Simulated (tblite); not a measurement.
# Molecular dynamics of C5H8N2 (part 1 of 2)

System: C5H8N2 (1,5-dimethylimidazole), SMILES Cc1cncn1C.
Method: GFN2-xTB Langevin dynamics, gas phase (tblite 0.8.0).

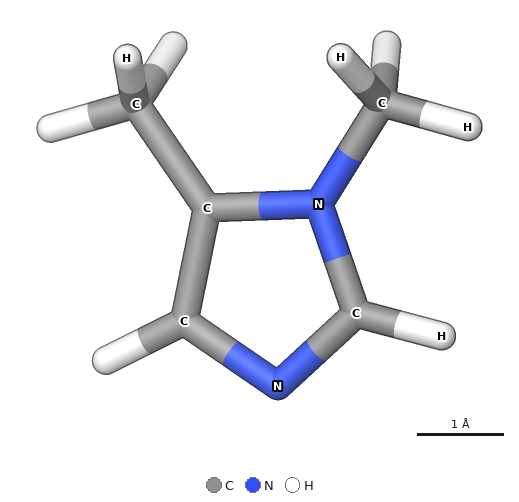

Fig. 1: The starting structure (stick view, seen at a tilt). Bond lengths as drawn: C–C 1.37 to 1.48 Å, C–H 1.07 to 1.09 Å and C–N 1.30 to 1.43 Å.

### Summary

| quantity | value |
| --- | --- |
| outcome | finished |
| mean temperature over the second half | 197 K |
| trajectory | 25 frames kept, 8100 fs |
| hardware | 1 CPU thread, shared host |
| wall time | 29 s |
| peak memory | 0.46 GiB |

### Input
```
{"job": {"dt": 1.5, "steps": 5000, "equilibration": 400, "friction": 0.005, "h_mass": 4.0, "temperature": 200, "xc": "GFN2-xTB", "basis": "xTB", "kind": "md"}, "charge": 0, "multiplicity": 1}
C     -1.572835     0.447353    -0.855495
C     -0.679908     0.794368     0.278407
C     -0.314111     1.996299     0.819443
N      0.536595     1.807084     1.861810
C      0.689627     0.517302     1.958125
N     -0.024658    -0.155805     1.023344
C     -0.092493    -1.574861     0.834894
H     -1.028432    -0.097279    -1.628188
H     -1.976139     1.357241    -1.290512
H     -2.402275    -0.177819    -0.521944
H     -0.611631     2.981772     0.521887
H      1.303478     0.023851     2.685383
H      0.260708    -1.847978    -0.162621
H      0.534635    -2.064152     1.578300
H     -1.119839    -1.929716     0.948381
```

The first line tells a small driver script what to run in tblite; the rest is the geometry in Å.

Command:
```bash
OMP_NUM_THREADS=1 python <driver script> task.json out
```

### Output
```
t/fs     T/K   E - E0/eV
     0.0    211.5    -0.0000
   337.5    196.7     0.3209
   675.0    249.7     0.3721
  1012.5    196.2     0.4045
  1350.0    176.2     0.2649
  1687.5    188.9     0.3073
  2025.0    221.2     0.2871
  2362.5    258.9     0.2523
  2700.0    106.6     0.4109
  3037.5    241.8     0.3236
  3375.0    287.9     0.4606
  3712.5    315.5     0.4270
  4050.0    169.3     0.2853
  4387.5    152.1     0.2681
  4725.0    199.0     0.4597
  5062.5    216.6     0.1812
  5400.0    196.7     0.3438
  5737.5    147.7     0.4997
  6075.0    202.9     0.2378
  6412.5    207.8     0.4314
  6750.0    247.2     0.3059
  7087.5    186.2     0.3382
  7425.0    207.5     0.3602
  7762.5    199.9     0.3807
  8100.0    230.5     0.2353
```

### Trajectory as extended XYZ (Å, eV, eV/Å), 25 frames, from step=0 to step=5400
```
15
Properties=species:S:1:pos:R:3:forces:R:3 step=0 time_fs=0.0 energy=-561.68711 temperature=211.5
C    -1.5728    0.4474   -0.8555    0.0010  -0.0010  -0.0010
C    -0.6799    0.7944    0.2784   -0.0010   0.0010   0.0000
C    -0.3141    1.9963    0.8194   -0.0010   0.0000   0.0000
N     0.5366    1.8071    1.8618    0.0000  -0.0010  -0.0010
C     0.6896    0.5173    1.9581   -0.0030   0.0000   0.0020
N    -0.0247   -0.1558    1.0233    0.0010   0.0020  -0.0020
C    -0.0925   -1.5749    0.8349    0.0010   0.0010  -0.0010
H    -1.0284   -0.0973   -1.6282   -0.0010   0.0000  -0.0010
H    -1.9761    1.3572   -1.2905   -0.0010  -0.0020   0.0000
H    -2.4023   -0.1778   -0.5219   -0.0010   0.0010  -0.0010
H    -0.6116    2.9818    0.5219    0.0020  -0.0010   0.0010
H     1.3035    0.0239    2.6854    0.0030  -0.0010   0.0020
H     0.2607   -1.8480   -0.1626   -0.0010   0.0000   0.0020
H     0.5346   -2.0642    1.5783    0.0000  -0.0010   0.0000
H    -1.1198   -1.9297    0.9484    0.0000   0.0000   0.0000
15
Properties=species:S:1:pos:R:3:forces:R:3 step=225 time_fs=337.5 energy=-561.36620 temperature=196.7
C    -1.8120   -0.3165   -0.4239   -0.9210   1.0990  -0.2590
C    -0.7772    0.3587    0.3495    1.0710   1.3640   0.2720
C    -0.2643    1.6460    0.2043   -1.8880  -0.7250  -1.4930
N     0.7502    1.8311    1.0124    1.2430   0.6360   1.7350
C     0.8658    0.7419    1.7367    0.8070   0.1390  -0.2750
N     0.0065   -0.2115    1.3205   -0.4000   0.0350  -0.1360
C    -0.1286   -1.5668    1.7420    0.4830  -0.2160  -1.1400
H    -1.3554   -0.9958   -1.0930    0.1710  -1.1590  -0.5050
H    -2.3069    0.4361   -1.0503    0.0930  -0.0310   0.0780
H    -2.5935   -0.7289    0.1947   -0.0700  -0.5570   0.1480
H    -0.6430    2.4169   -0.4737    0.3660  -0.4380   0.4040
H     1.6311    0.6110    2.4925   -0.3560  -0.1110  -0.2700
H    -1.1384   -1.8437    1.6572   -1.6540  -0.3000  -0.0020
H     0.3775   -2.2744    1.0496    0.3210   0.4440   0.5170
H     0.1419   -1.6916    2.7555    0.7340  -0.1810   0.9260
15
Properties=species:S:1:pos:R:3:forces:R:3 step=450 time_fs=675.0 energy=-561.31496 temperature=249.7
C    -2.3565   -0.0379    0.0019    0.0210   1.2430   0.5040
C    -0.9604    0.3026    0.4400   -1.4360   0.4920  -1.0640
C    -0.0939    1.2806   -0.0366   -1.6360  -0.2560  -1.1950
N     0.9899    1.3336    0.7341   -0.1450  -0.2510   1.1810
C     0.7256    0.4879    1.7078    1.1580   0.0990   0.1010
N    -0.4399   -0.1922    1.5843    0.7440   0.4430   0.0790
C    -0.9418   -1.2151    2.4896    1.7280   1.0140  -0.6450
H    -2.5864   -1.0664   -0.0883    0.0100  -1.1680   0.5630
H    -2.5282    0.3207   -0.9850    0.0200   0.7030  -0.8160
H    -3.0865    0.4853    0.6623    0.3740  -0.5340  -0.2830
H    -0.2914    1.9589   -0.8903    0.4240  -0.7940   0.7200
H     1.4255    0.3559    2.4963    0.1610  -0.2950   0.4170
H    -1.9783   -1.1452    2.6008   -1.5740   0.2460   0.1690
H    -0.6999   -2.1836    2.0815    0.2300  -0.4600   0.1080
H    -0.4347   -0.9962    3.4273   -0.0780  -0.4830   0.1620
15
Properties=species:S:1:pos:R:3:forces:R:3 step=675 time_fs=1012.5 energy=-561.28259 temperature=196.2
C    -2.5409   -0.4131    0.3121    0.8850   1.2020   0.8980
C    -1.1286   -0.0240    0.6793   -0.5880  -0.0200  -1.3190
C    -0.0577    0.3010   -0.1166    1.2230  -0.0890   0.9800
N     1.0790    0.5182    0.6641   -1.4310  -0.8630  -0.0200
C     0.6775    0.2547    1.8748   -0.6710   0.7990   0.3370
N    -0.6828   -0.0159    1.9449    2.1860   0.5260   0.9280
C    -1.3467   -0.1974    3.1845   -1.6670  -0.1670  -0.6020
H    -2.6122   -1.4700    0.4620   -0.4950  -0.5180   0.0730
H    -2.6788   -0.1488   -0.7104   -0.2740  -0.0260  -0.6940
H    -3.2500    0.1713    0.9307    0.2310  -0.5650  -0.2810
H     0.1227    0.2477   -1.1595   -0.4470   0.2440  -0.4750
H     1.2394    0.3935    2.7918   -0.0310  -0.1350  -0.4140
H    -1.6584    0.6783    3.7364   -0.2190   0.8830  -0.4750
H    -2.2255   -0.8204    3.0195   -0.2450  -0.0020   0.0020
H    -0.7594   -0.6884    3.8833    1.5440  -1.2690   1.0620
15
Properties=species:S:1:pos:R:3:forces:R:3 step=900 time_fs=1350.0 energy=-561.42219 temperature=176.2
C    -2.3560   -1.7773    0.4824    0.9950   1.0810  -0.5530
C    -1.2595   -0.7146    0.4537   -1.1910  -1.3360   0.0800
C    -0.5031   -0.3075   -0.6202   -0.2350   0.2310   1.3450
N     0.4468    0.5091   -0.1014    1.2930   0.9180  -0.3510
C     0.3251    0.5949    1.2025   -0.5710  -0.0570  -0.7460
N    -0.7707   -0.1320    1.5994    0.7520  -0.0240  -0.0930
C    -1.2077   -0.3292    2.9636    0.1580   0.2610  -0.3110
H    -2.0022   -2.6625    0.9919    0.0440  -0.2280  -0.0340
H    -2.6021   -1.9742   -0.5600    0.0050  -0.2900   0.1680
H    -3.2352   -1.4167    0.9710   -0.5440   0.2300   0.3790
H    -0.6355   -0.5061   -1.6836    0.2580   0.1410   0.7430
H     0.9572    1.2366    1.8416   -0.7110  -0.7480  -0.5610
H    -2.3049   -0.2962    2.9806    0.2810   0.0970   0.2420
H    -0.8727   -1.3002    3.3595   -0.0660   0.2290  -0.1190
H    -0.7524    0.4868    3.5614   -0.4690  -0.5060  -0.1890
15
Properties=species:S:1:pos:R:3:forces:R:3 step=1125 time_fs=1687.5 energy=-561.37981 temperature=188.9
C    -1.8558   -2.1243    0.7348   -0.0140   0.7440   0.5450
C    -1.0338   -1.0688    0.1206    0.2970   0.3300   1.1900
C    -0.4510   -0.8526   -1.0806   -0.1380  -0.3690   0.4400
N     0.1694    0.3368   -1.1067    0.1150   0.7240  -0.7910
C    -0.0672    0.8794    0.0424    0.6460   0.7570   0.6370
N    -0.7196    0.0428    0.8870   -0.1740   0.3290  -0.8270
C    -1.0265    0.3642    2.2332    0.6160  -0.8300   1.2450
H    -1.3654   -2.5332    1.5932    0.6200  -0.5380   0.4750
H    -2.1105   -2.9113    0.0726   -0.3610  -0.4160  -0.5890
H    -2.7012   -1.5976    1.1587   -0.7880  -0.2760  -0.2150
H    -0.4432   -1.5431   -1.8595    0.1050  -0.5670  -1.1490
H     0.2494    1.8874    0.3231   -0.0820  -0.6700  -0.0740
H    -1.4727   -0.4891    2.7690   -0.1270   0.2960  -0.3660
H    -0.1145    0.5875    2.8215   -0.0370  -0.0360  -0.4390
H    -1.6443    1.2303    2.3220   -0.6780   0.5220  -0.0820
15
Properties=species:S:1:pos:R:3:forces:R:3 step=1350 time_fs=2025.0 energy=-561.40001 temperature=221.2
C    -1.4420   -2.5934    0.7105   -0.5140  -0.4380   0.0100
C    -0.8223   -1.4880   -0.0958   -1.3600  -0.6600   1.5850
C    -0.3199   -1.3849   -1.3421    0.8490  -0.4120  -1.3270
N     0.1811   -0.1281   -1.5578   -0.2400  -0.1560   0.6100
C    -0.0518    0.5207   -0.4422   -0.6670  -0.9350  -0.4390
N    -0.7264   -0.2534    0.4717    0.8200   1.5670  -1.0450
C    -1.0936    0.2547    1.7554    1.9410  -0.1980   0.6020
H    -0.8694   -2.7764    1.6286    0.1420   0.0220  -0.2770
H    -1.4396   -3.5272    0.1100   -0.1870   0.6280   0.4410
H    -2.4858   -2.3724    1.0931    0.9660  -0.1240  -0.8400
H    -0.2129   -2.1772   -2.0980   -0.1150   0.6920   0.5680
H     0.1525    1.5465   -0.2726    0.1620   0.3840   0.0400
H    -0.1393    0.1539    2.3816   -1.3200   0.1510  -0.1500
H    -1.3535    1.3170    1.7336   -0.0360  -0.2680  -0.2320
H    -1.8894   -0.3319    2.1568   -0.4410  -0.2530   0.4540
15
Properties=species:S:1:pos:R:3:forces:R:3 step=1575 time_fs=2362.5 energy=-561.43478 temperature=258.9
C    -0.8881   -3.1281    1.1609    0.2770  -1.0950  -0.6910
C    -0.7437   -2.0408    0.1806    0.6220   0.2940  -1.9180
C    -0.5395   -2.0700   -1.2227   -0.1540   0.2350   1.9650
N    -0.4712   -0.8049   -1.7093   -0.4040  -0.3680  -0.1880
C    -0.6583   -0.0314   -0.6931   -0.2170   1.6270   1.1950
N    -0.7578   -0.7116    0.4938   -0.6270   0.3920  -0.2630
C    -1.0022   -0.1150    1.7810   -0.8520   0.2150   0.1660
H    -0.2260   -3.0991    2.0077    0.4030   0.4000   0.2990
H    -0.6566   -4.0645    0.6311   -0.1370   0.1590   0.1540
H    -1.8899   -3.2140    1.5355   -0.6140   0.1000   0.1730
H    -0.4640   -2.9153   -1.8668    0.0790  -0.1550  -0.0430
H    -0.8289    1.0761   -0.6650    0.5580  -1.3200  -0.3560
H    -0.6068   -0.7557    2.5689   -0.0340   0.0070  -0.0360
H    -0.5134    0.8611    1.8386    0.0150  -0.1320  -0.0760
H    -2.1071    0.0648    1.9920    1.0860  -0.3590  -0.3840
15
Properties=species:S:1:pos:R:3:forces:R:3 step=1800 time_fs=2700.0 energy=-561.27622 temperature=106.6
C    -0.7592   -3.0556    1.6013    0.6690  -2.0920   0.3170
C    -0.7174   -2.1434    0.4438    0.1030   0.1310  -0.3990
C    -0.6649   -2.3268   -0.9321   -0.3700   1.7620   1.1530
N    -0.7277   -1.0731   -1.5235    0.3470  -0.3350   0.6840
C    -0.7472   -0.1761   -0.5546   -0.2620  -2.6120   0.1120
N    -0.7588   -0.7887    0.6789   -0.4790   0.6420  -0.2780
C    -0.9143   -0.1254    1.9727   -2.2500  -0.9610  -0.3000
H     0.0818   -2.9102    2.3160   -0.6520   0.3990  -0.3120
H    -0.5838   -4.1351    1.2838   -0.5220   1.2230   0.0570
H    -1.7324   -3.0136    2.1240    0.5320   0.0080  -0.1710
H    -0.6675   -3.2515   -1.4712    0.0870   0.2000  -0.1080
H    -0.8749    0.8475   -0.7011    0.0400   1.0480  -0.1150
H    -0.0281    0.3458    2.2303    1.8310   0.5170   0.7810
H    -1.6723    0.6838    1.9730    0.1260  -0.3620  -0.6070
H    -1.3064   -0.8275    2.7606    0.8000   0.4310  -0.8150
15
Properties=species:S:1:pos:R:3:forces:R:3 step=2025 time_fs=3037.5 energy=-561.36349 temperature=241.8
C    -1.2985   -3.3449    1.1827    0.2330  -0.1420   0.4090
C    -1.2100   -2.4361    0.0149   -0.4110   1.1470   0.9810
C    -1.4017   -2.5461   -1.3210   -0.0010   1.8730   0.5250
N    -1.4020   -1.2956   -1.8627    0.2660   0.8590  -0.3470
C    -1.1998   -0.4189   -0.8884   -0.2050  -0.6730  -1.8360
N    -1.1184   -1.0535    0.2638    0.6280  -1.3090   2.2220
C    -0.7338   -0.5615    1.5883    0.1120   1.1290  -1.2820
H    -0.3078   -3.4633    1.6756   -0.6190   0.0810  -0.1640
H    -1.6150   -4.3231    0.8349   -0.0580  -0.0720   0.1040
H    -2.0366   -2.9539    1.9236    0.5960  -0.3610  -0.5150
H    -1.5509   -3.3517   -1.9506   -0.1590  -1.2490  -0.7080
H    -1.0600    0.6391   -1.0454   -0.1910  -0.2680   0.1180
H     0.0709   -1.1841    1.9381   -0.0340  -0.3710   0.5530
H    -0.2765    0.4429    1.4552   -0.4390  -0.3430   0.0570
H    -1.5877   -0.4629    2.2682    0.2820  -0.3000  -0.1170
15
Properties=species:S:1:pos:R:3:forces:R:3 step=2250 time_fs=3375.0 energy=-561.22652 temperature=287.9
C    -2.3017   -3.7006    0.8931   -0.3180   0.9900  -0.4940
C    -1.8586   -2.6822   -0.1402   -0.2640   0.6010   0.6500
C    -2.0627   -2.5337   -1.4916   -1.2460  -1.9030  -0.2780
N    -1.4682   -1.4309   -1.9586   -0.4570   0.5040  -1.6410
C    -0.9487   -0.8328   -0.9490    0.4040  -0.0010   1.0530
N    -1.1056   -1.5668    0.1777   -0.7980   0.1670   0.9680
C    -0.7463   -1.0439    1.4597    1.1120   0.6010   0.4260
H    -1.4411   -4.2947    1.1189    0.2050  -0.5880   0.3210
H    -3.1190   -4.2623    0.4918   -0.0470  -0.7730  -0.7290
H    -2.7820   -3.3414    1.8152    0.7580   0.6480  -0.1580
H    -2.7017   -3.1890   -2.1440    1.0540   0.8060   0.7240
H    -0.4887    0.1331   -0.8604    0.1380  -0.1030  -0.4800
H     0.3449   -1.2307    1.5877   -0.5230   0.2320   0.2450
H    -0.9307    0.0490    1.5373    0.2400  -0.4390  -0.4860
H    -1.2687   -1.4221    2.3261   -0.2590  -0.7410  -0.1220
15
Properties=species:S:1:pos:R:3:forces:R:3 step=2475 time_fs=3712.5 energy=-561.26015 temperature=315.5
C    -2.8660   -2.8535    0.7728   -1.6540   0.3210  -2.4530
C    -1.8604   -2.5301   -0.2689   -0.0250  -0.4650  -0.6760
C    -1.6026   -2.9883   -1.5352    0.8370  -0.8450  -1.6640
N    -0.4776   -2.3671   -2.0619   -0.7860   0.1700   0.4050
C    -0.1108   -1.4925   -1.1617   -0.8800  -0.8130  -0.0740
N    -0.9397   -1.5582   -0.0899    1.2370   0.9680   1.3460
C    -0.6324   -0.8401    1.1265   -0.3940   0.9480  -0.4830
H    -2.4851   -3.0384    1.7214    0.8310  -0.9400   1.3250
H    -3.5242   -3.6392    0.3219    0.6250   0.3660   0.9030
H    -3.4973   -1.9755    0.9112   -0.2570   0.1990  -0.0850
H    -2.0100   -3.7654   -2.2349    0.0940   0.9050   1.3800
H     0.6895   -0.7872   -1.1689    0.1960  -0.0530  -0.3220
H     0.3785   -0.4352    0.9668   -0.3580   0.0400   0.3970
H    -1.3547    0.0178    1.2568    0.6320  -0.7690   0.0630
H    -0.6371   -1.4744    2.0100   -0.0980  -0.0320  -0.0610
15
Properties=species:S:1:pos:R:3:forces:R:3 step=2700 time_fs=4050.0 energy=-561.40178 temperature=169.3
C    -2.5544   -1.6223    1.2733   -0.8770  -0.0280  -1.4250
C    -1.5184   -1.9857    0.2771   -0.2250  -0.3750   0.8220
C    -1.4156   -3.1038   -0.4783    0.4300  -1.2590  -0.7920
N    -0.2701   -3.0460   -1.2262   -0.7060  -1.5890  -0.1930
C     0.3256   -1.9715   -0.8981   -0.4180   1.2570   0.5480
N    -0.4189   -1.2490    0.0094    0.9560  -0.1080  -0.6110
C    -0.0099   -0.0475    0.6420    0.4380   0.0290   0.1130
H    -2.2029   -1.0363    2.0976    0.1950  -0.1540   0.5020
H    -3.0624   -2.5550    1.5205    0.0790   0.3050   0.5040
H    -3.2876   -1.0114    0.7177   -0.0430  -0.0060   0.3710
H    -1.9490   -4.0457   -0.5285   -0.2800   0.6360   0.1000
H     1.2403   -1.6815   -1.3377    0.5020   0.4940  -0.0240
H     0.4202    0.5885   -0.1116    0.1760   0.5420  -0.2960
H    -0.8530    0.4482    1.1036   -0.0470   0.1090   0.1700
H     0.7822   -0.2685    1.3668   -0.1790   0.1470   0.2120
```

Hardware: one thread of Arm Neoverse V1. The machine was shared with other jobs.
